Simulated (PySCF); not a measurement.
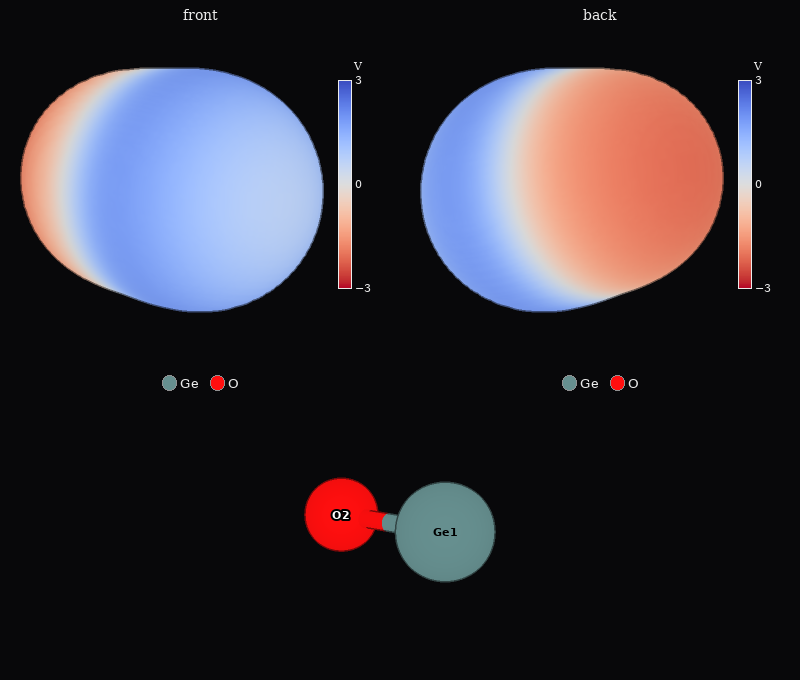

Figure. GeO. The molecular electrostatic potential painted on the density surface at 0.002 e/bohr³, seen from the front and from behind; the colour scale runs from red (negative) to blue (positive). The bare structure is drawn below in the same view.

The calculation used PBE0/def2-TZVPP, non-relativistic Hamiltonian with scalar-relativistic core potentials where named, at a bond length of 1.627 Å in PySCF.

```yaml
atoms:
  - { symbol: Ge, position_ang: [0.0000, 0.0000, -0.2894] }
  - { symbol: O, position_ang: [0.0000, 0.0000, 1.3376] }
```

Describe the electrostatic potential map.

Answer. The most negative region (about −2.1 V) lies over O2, the most positive (about +1.8 V) over Ge1. O2 is a likely acceptor of a hydrogen bond.
